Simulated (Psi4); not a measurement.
# Property calculation, with input and output: C₄H₄Si

- system: C₄H₄Si
- method: CAM-B3LYP/aug-cc-pVTZ, RKS (Psi4 1.11)

The geometry comes from this level: PBE0-D4/def2-TZVP.

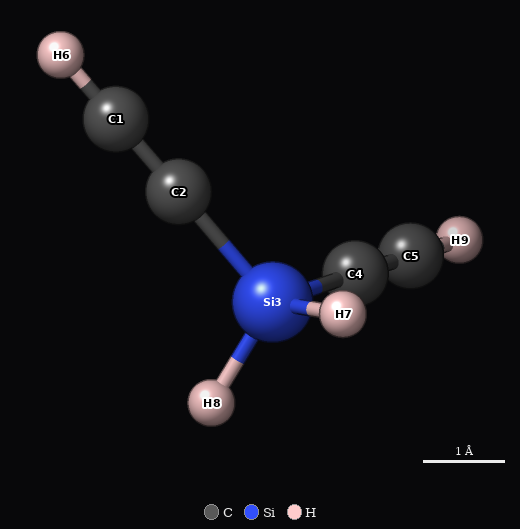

Fig. 1: The structure as given in the input (ball-and-stick view, seen at a tilt; atoms are numbered from 1 in the order of the input).

Summary

| quantity | value |
| --- | --- |
| outcome | converged |
| total energy | −444.180036 hartree |
| basis functions | 326 |
| HOMO | −9.59 eV |
| LUMO | 0.27 eV |
| dipole moment | 0.55 D |
| hardware | 1 thread of Intel Xeon @ 2.50GHz (Skylake/Cascade Lake), 12 GiB of memory available, shared host |
| wall time | 2.7 min |
| peak memory | 1.5 GiB |

Input file (input.dat)
```
memory 1.6 GB

molecule geom {
  0 1
  C      1.986100    -0.068000     1.693000
  C      1.245000    -0.318200     0.775800
  Si     0.139500    -0.713800    -0.616400
  C     -1.252900     0.459600    -0.648400
  C     -2.180600     1.228700    -0.681700
  H      2.639600     0.155600     2.505100
  H      0.896100    -0.611400    -1.885800
  H     -0.384600    -2.089300    -0.450100
  H     -2.999800     1.910300    -0.708600
  symmetry c1
}

set globals {
  basis aug-cc-pVTZ
  puream true
  scf_type df
  dft_radial_points 99
  dft_spherical_points 590
}

result, w = energy('cam-b3lyp', return_wfn=True)
oeprop(w, 'DIPOLE', 'QUADRUPOLE', 'MULLIKEN_CHARGES', 'LOWDIN_CHARGES')
```

Run as:
```bash
psi4 -n 1 input.dat output.dat
```

What the program printed
```
Psi4 1.11 release

   => Loading Basis Set <=

    Name: AUG-CC-PVTZ
    Role: ORBITAL
    Keyword: BASIS

         ---------------------------------------------------------
                                   SCF
                              RKS Reference
                        1 Threads,   1525 MiB Core
         ---------------------------------------------------------

  ==> Geometry <==

    Molecular point group: c1
    Full point group: C1

    Geometry (in Angstrom), charge = 0, multiplicity = 1:

       Center              X                  Y                   Z               Mass
    ------------   -----------------  -----------------  -----------------  -----------------
         C            1.965771275733    -0.005700187859     1.744547178463    12.000000000000
         C            1.224671275733    -0.255900187859     0.827347178463    12.000000000000
         SI           0.119171275733    -0.651500187859    -0.564852821537    27.976926534650
         C           -1.273228724267     0.521899812141    -0.596852821537    12.000000000000
         C           -2.200928724267     1.290999812141    -0.630152821537    12.000000000000
         H            2.619271275733     0.217899812141     2.556647178463     1.007825032230
         H            0.875771275733    -0.549100187859    -1.834252821537     1.007825032230
         H           -0.404928724267    -2.027000187859    -0.398552821537     1.007825032230
         H           -3.020128724267     1.972599812141    -0.657052821537     1.007825032230

  Running in c1 symmetry.

  Rotational constants: A =      0.31866  B =      0.07424  C =      0.06151 [cm^-1]
  Rotational constants: A =   9553.10724  B =   2225.58812  C =   1844.13263 [MHz]
  Nuclear repulsion =  162.997568696193724

  Charge       = 0
  Multiplicity = 1
  Electrons    = 42
  Nalpha       = 21
  Nbeta        = 21

  ==> Algorithm <==

  SCF Algorithm Type is DF.
  DIIS enabled.
  MOM disabled.
  Fractional occupation disabled.
  Guess Type is SAD.
  Energy threshold   = 1.00e-06
  Density threshold  = 1.00e-06
  Integral threshold = 1.00e-12

  ==> Primary Basis <==

  Basis Set: AUG-CC-PVTZ
    Blend: AUG-CC-PVTZ
    Number of shells: 108
    Number of basis functions: 326
    Number of Cartesian functions: 379
    Spherical Harmonics?: true
    Max angular momentum: 3

  ==> DFT Potential <==

   => LibXC <=

    Version 7.1.2

   => Composite Functional: CAM-B3LYP <=

    CAM-B3LYP Hyb-GGA Exchange-Correlation Functional

    Deriv               =              1
    GGA                 =           TRUE
    Meta                =          FALSE

    Exchange Hybrid     =           TRUE
    MP2 Hybrid          =          FALSE

   => Exchange Functionals <=

    0.3500         Becke 88 [omega = 0.3300]
    0.4600   Short-range recipe for B88 functional - erf [omega = 0.3300]

   => Exact (HF) Exchange <=

    0.4600            HF,LR [omega = 0.3300]
    0.1900               HF

   => Correlation Functionals <=

    0.1900   Vosko, Wilk & Nusair (VWN5)
    0.8100   Lee, Yang & Parr

   => LibXC Density Thresholds  <==

    XC_HYB_GGA_XC_CAM_B3LYP:  1.00E-14

   => Molecular Quadrature <=

    Radial Scheme          =       TREUTLER
    Pruning Scheme         =           NONE
    Nuclear Scheme         =       TREUTLER

    Blocking Scheme        =         OCTREE
    BS radius alpha        =              1
    Pruning alpha          =              1
    Radial Points          =             99
    Spherical Points       =            590
    Total Points           =         505977
    Total Blocks           =           3629
    Max Points             =            256
    Max Functions          =            313
    Weights Tolerance      =       1.00E-15

   => Loading Basis Set <=

    Name: (AUG-CC-PVTZ AUX)
    Role: JKFIT
    Keyword: DF_BASIS_SCF

  ==> Integral Setup <==

  ==> DiskDFJK: Density-Fitted J/K Matrices <==

    J tasked:                  Yes
    K tasked:                  Yes
    wK tasked:                 Yes
    Omega:               3.300E-01
    Integrals threads:           1
    Memory [MiB]:              305
    Algorithm:                Disk
    Integral Cache:           NONE
    Schwarz Cutoff:          1E-12
    Fitting Condition:       1E-10

   => Auxiliary Basis Set <=

  Basis Set: (AUG-CC-PVTZ AUX)
    Blend: AUG-CC-PVTZ-JKFIT
    Number of shells: 218
    Number of basis functions: 746
    Number of Cartesian functions: 924
    Spherical Harmonics?: true
    Max angular momentum: 4

  Cached 20.0% of DFT collocation blocks in 0.752 [GiB].

  Minimum eigenvalue in the overlap matrix is 4.6833255395E-06.
  Reciprocal condition number of the overlap matrix is 4.0905009541E-07.
    Using symmetric orthogonalization.

  ==> Pre-Iterations <==

  SCF Guess: Superposition of Atomic Densities via on-the-fly atomic UHF (no occupation information).

   -------------------------
    Irrep   Nso     Nmo
   -------------------------
     A        326     326
   -------------------------
    Total     326     326
   -------------------------

  ==> Iterations <==

                           Total Energy        Delta E     RMS |[F,P]|

   @DF-RKS iter SAD:  -442.87119261529887   -4.42871e+02   0.00000e+00
   @DF-RKS iter   1:  -443.87159077418602   -1.00040e+00   2.45686e-03 DIIS/ADIIS
   @DF-RKS iter   2:  -443.95922316805849   -8.76324e-02   1.96686e-03 DIIS/ADIIS
   @DF-RKS iter   3:  -444.17162087417432   -2.12398e-01   4.09339e-04 DIIS/ADIIS
   @DF-RKS iter   4:  -444.17820080136647   -6.57993e-03   1.86668e-04 DIIS/ADIIS
   @DF-RKS iter   5:  -444.17999385132458   -1.79305e-03   2.87253e-05 DIIS
   @DF-RKS iter   6:  -444.18003444729970   -4.05960e-05   2.94512e-06 DIIS
   @DF-RKS iter   7:  -444.18003547931897   -1.03202e-06   5.07967e-07 DIIS
   @DF-RKS iter   8:  -444.18003551482877   -3.55098e-08   1.27826e-07 DIIS
  Energy and wave function converged.

  ==> Post-Iterations <==

   Electrons on quadrature grid:
      Ntotal   =   41.9999999533 ; deviation = -4.668e-08

    Orbital Energies [Eh]
    ---------------------

    Doubly Occupied:

       1A    -66.233128     2A    -10.262948     3A    -10.262938
       4A    -10.245577     5A    -10.245549     6A     -5.380029
       7A     -3.739464     8A     -3.738749     9A     -3.737988
      10A     -0.843164    11A     -0.835008    12A     -0.683493
      13A     -0.623580    14A     -0.599430    15A     -0.498995
      16A     -0.464937    17A     -0.442311    18A     -0.367926
      19A     -0.363528    20A     -0.355987    21A     -0.352367

    Virtual:

      22A      0.009785    23A      0.018349    24A      0.019088
      25A      0.019268    26A      0.029770    27A      0.032642
      28A      0.040102    29A      0.041046    30A      0.048739
      31A      0.049517    32A      0.058840    33A      0.075236
      34A      0.079953    35A      0.087219    36A      0.087681
      37A      0.090362    38A      0.101092    39A      0.109217
      40A      0.112065    41A      0.114949    42A      0.121050
      43A      0.125781    44A      0.137089    45A      0.138288
      46A      0.139658    47A      0.165107    48A      0.168216
      49A      0.175887    50A      0.190431    51A      0.198769
      52A      0.199527    53A      0.208121    54A      0.216183
      55A      0.222610    56A      0.224980    57A      0.231529
      58A      0.244699    59A      0.245716    60A      0.255161
      61A      0.263270    62A      0.277906    63A      0.293305
      64A      0.299614    65A      0.301489    66A      0.307003
      67A      0.311907    68A      0.317027    69A      0.326499
      70A      0.334737    71A      0.341282    72A      0.344312
      73A      0.352295    74A      0.354479    75A      0.371978
      76A      0.381684    77A      0.385200    78A      0.391161
      79A      0.391759    80A      0.401114    81A      0.411278
      82A      0.414653    83A      0.417494    84A      0.438419
      85A      0.440221    86A      0.442879    87A      0.446389
      88A      0.459590    89A      0.478778    90A      0.484959
      91A      0.490154    92A      0.500821    93A      0.503161
      94A      0.519593    95A      0.537304    96A      0.548309
      97A      0.567272    98A      0.572088    99A      0.581332
     100A      0.591342   101A      0.609085   102A      0.610852
     103A      0.616087   104A      0.628472   105A      0.641481
     106A      0.647930   107A      0.661779   108A      0.663777
     109A      0.672858   110A      0.684070   111A      0.727447
     112A      0.737415   113A      0.752407   114A      0.773172
     115A      0.777219   116A      0.785009   117A      0.788202
     118A      0.850435   119A      0.852405   120A      0.863153
     121A      0.872646   122A      0.879820   123A      0.884778
     124A      0.886148   125A      0.899447   126A      0.903788
     127A      0.927576   128A      0.930350   129A      0.946405
     130A      0.954709   131A      0.962044   132A      0.966440
     133A      0.970664   134A      0.979078   135A      0.985773
     136A      0.986139   137A      0.992153   138A      0.997332
     139A      0.999268   140A      1.003217   141A      1.020165
     142A      1.020562   143A      1.027141   144A      1.034966
     145A      1.047895   146A      1.057476   147A      1.067812
     148A      1.073862   149A      1.078792   150A      1.085794
     151A      1.089199   152A      1.117229   153A      1.131988
     154A      1.141905   155A      1.154155   156A      1.163277
     157A      1.165498   158A      1.168786   159A      1.185449
     160A      1.186116   161A      1.216566   162A      1.222656
     163A      1.239838   164A      1.259070   165A      1.276009
     166A      1.280678   167A      1.287863   168A      1.311486
     169A      1.313762   170A      1.331660   171A      1.350723
     172A      1.350921   173A      1.351852   174A      1.375381
     175A      1.383243   176A      1.391062   177A      1.397192
     178A      1.407077   179A      1.420495   180A      1.498037
     181A      1.503916   182A      1.516870   183A      1.567578
     184A      1.572574   185A      1.596465   186A      1.617416
     187A      1.644790   188A      1.656709   189A      1.658211
     190A      1.660736   191A      1.666156   192A      1.695023
     193A      1.698083   194A      1.775699   195A      1.805990
     196A      1.836271   197A      1.842110   198A      1.846723
     199A      1.853946   200A      1.868877   201A      1.885899
     202A      1.919378   203A      1.932797   204A      1.933155
     205A      1.935880   206A      2.002997   207A      2.007794
     208A      2.008083   209A      2.050315   210A      2.086208
     211A      2.149349   212A      2.180718   213A      2.202691
     214A      2.224942   215A      2.226061   216A      2.232131
     217A      2.249894   218A      2.339663   219A      2.472351
     220A      2.521635   221A      2.542370   222A      2.546641
     223A      2.565041   224A      2.611750   225A      2.724057
     226A      2.759589   227A      2.806848   228A      2.844370
     229A      2.916125   230A      3.009695   231A      3.010248
     232A      3.020034   233A      3.043105   234A      3.089853
     235A      3.129092   236A      3.137968   237A      3.152295
     238A      3.161718   239A      3.165494   240A      3.192743
     241A      3.202586   242A      3.209309   243A      3.216723
     244A      3.249788   245A      3.253058   246A      3.255365
     247A      3.265035   248A      3.267339   249A      3.283161
     250A      3.298798   251A      3.307311   252A      3.319285
     253A      3.386982   254A      3.411119   255A      3.463075
     256A      3.466212   257A      3.502458   258A      3.524474
     259A      3.535125   260A      3.535780   261A      3.540925
     262A      3.569433   263A      3.594412   264A      3.598706
     265A      3.599457   266A      3.599819   267A      3.615441
     268A      3.637872   269A      3.657149   270A      3.687324
     271A      3.751788   272A      3.755818   273A      3.762735
     274A      3.811925   275A      3.847238   276A      3.848301
     277A      3.876581   278A      3.893794   279A      3.916067
     280A      3.934549   281A      3.949460   282A      3.955498
     283A      3.981387   284A      3.985919   285A      3.995405
     286A      4.010650   287A      4.123448   288A      4.163958
     289A      4.222766   290A      4.278235   291A      4.283447
     292A      4.302425   293A      4.314692   294A      4.339223
     295A      4.343324   296A      4.447924   297A      4.458860
     298A      4.524168   299A      4.536918   300A      4.562708
     301A      4.584816   302A      4.619250   303A      4.662782
     304A      4.669191   305A      4.703116   306A      4.839104
     307A      4.887966   308A      4.897887   309A      4.910909
     310A      4.913070   311A      4.945361   312A      4.948012
     313A      4.958964   314A      5.783376   315A      5.786230
     316A      5.943832   317A      5.981175   318A      5.987882
     319A      5.991043   320A      6.423566   321A      6.435231
     322A      9.456459   323A     12.444897   324A     12.570757
     325A     18.391829   326A     18.592748

    Final Occupation by Irrep:
              A
    DOCC [    21 ]
    NA   [    21 ]
    NB   [    21 ]

  @DF-RKS Final Energy:  -444.18003551482877

   => Energetics <=

    Nuclear Repulsion Energy =            162.9975686961937242
    One-Electron Energy =                -931.4279142098424700
    Two-Electron Energy =                 356.8100535403568188
    DFT Exchange-Correlation Energy =     -32.5597435415368963
    Empirical Dispersion Energy =           0.0000000000000000
    VV10 Nonlocal Energy =                  0.0000000000000000
    Total Energy =                       -444.1800355148287736

Computation Completed

Properties will be evaluated at   0.000000,   0.000000,   0.000000 [a0]

Properties computed using the SCF density matrix

 Multipole Moments:

 ------------------------------------------------------------------------------------
     Multipole            Electronic (a.u.)      Nuclear  (a.u.)        Total (a.u.)
 ------------------------------------------------------------------------------------

 L = 1.  Multiply by 2.5417464519 to convert [e a0] to [Debye]
 Dipole X            :         -0.0981185            0.0682070           -0.0299115
 Dipole Y            :          0.5391022           -0.3756925            0.1634098
 Dipole Z            :          0.4662882           -0.3246899            0.1415982
 Magnitude           :                                                    0.2182831

 ------------------------------------------------------------------------------------

	total time  =        157 seconds =       2.62 minutes

Properties will be evaluated at   0.000000,   0.000000,   0.000000 [a0]
OEProp: No title given, name of density matrix used for the following properties is 'SCF density'

 Multipole Moments:

 ------------------------------------------------------------------------------------
     Multipole            Electronic (a.u.)      Nuclear  (a.u.)        Total (a.u.)
 ------------------------------------------------------------------------------------

 L = 1.  Multiply by 2.5417464519 to convert [e a0] to [Debye]
 Dipole X            :         -0.0981185            0.0682070           -0.0299115
 Dipole Y            :          0.5391022           -0.3756925            0.1634098
 Dipole Z            :          0.4662882           -0.3246899            0.1415982
 Magnitude           :                                                    0.2182831

 L = 2.  Multiply by 1.3450342976 to convert [e a0^2] to [Debye ang]
 Quadrupole XX       :       -338.3472555          314.5650221          -23.7822334
 Quadrupole XY       :        101.9410578         -103.9779639           -2.0369061
 Quadrupole XZ       :       -160.8075677          163.6629756            2.8554079
 Quadrupole YY       :       -121.0304338           93.9856768          -27.0447570
 Quadrupole YZ       :          7.1738527           -6.6138000            0.5600527
 Quadrupole ZZ       :       -175.6633783          149.4346267          -26.2287516
 Traceless XX        :       -126.6668996          128.5699136            1.9030140
 Traceless YY        :         90.6499220          -92.0094317           -1.3595097
 Traceless ZZ        :         36.0169776          -36.5604819           -0.5435043

 ------------------------------------------------------------------------------------
  Mulliken Charges: (a.u.)
   Center  Symbol    Alpha    Beta     Spin     Total
       1     C     3.63417  3.63417  0.00000 -1.26834
       2     C     2.67401  2.67401  0.00000  0.65198
       3    SI     6.40666  6.40666  0.00000  1.18669
       4     C     2.67429  2.67429  0.00000  0.65141
       5     C     3.63392  3.63392  0.00000 -1.26785
       6     H     0.29931  0.29931  0.00000  0.40138
       7     H     0.68919  0.68919  0.00000 -0.37838
       8     H     0.68914  0.68914  0.00000 -0.37827
       9     H     0.29931  0.29931  0.00000  0.40139

   Total alpha = 21.00000, Total beta = 21.00000, Total charge =  0.00000

  Lowdin Charges: (a.u.)
   Center  Symbol    Alpha    Beta     Spin     Total
       1     C     2.84920  2.84920  0.00000  0.30161
       2     C     3.07979  3.07979  0.00000 -0.15958
       3    SI     6.65667  6.65667  0.00000  0.68667
       4     C     3.07979  3.07979  0.00000 -0.15958
       5     C     2.84915  2.84915  0.00000  0.30170
       6     H     0.64450  0.64450  0.00000 -0.28900
       7     H     0.59818  0.59818  0.00000 -0.19636
       8     H     0.59818  0.59818  0.00000 -0.19636
       9     H     0.64454  0.64454  0.00000 -0.28909

  Total alpha = 21.00000, Total beta = 21.00000, Total charge =  0.00000

    Psi4 run time: 0:02:37.52
```

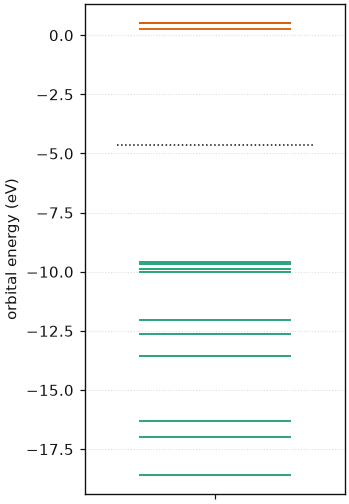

Fig. 2: Orbital energies near the frontier; the dotted line parts filled from empty levels, and levels within 0.02 eV of each other stand side by side. Highest filled −9.59 eV, lowest empty 0.27 eV, 9.86 eV apart.

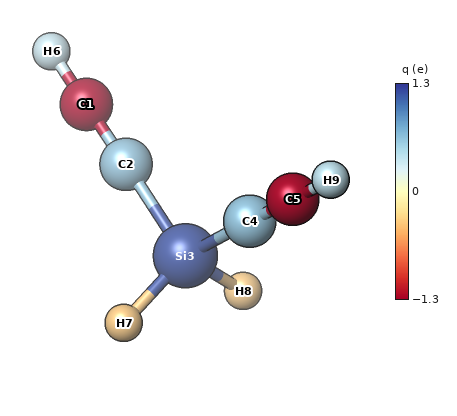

Fig. 3: Mulliken charges, as the colour of each atom (ball-and-stick view, seen at a tilt; atoms are numbered from 1 in the order of the input; Mulliken charges depend strongly on the basis). By element: C −1.27 to +0.65, Si +1.19 and H −0.38 to +0.40 e.
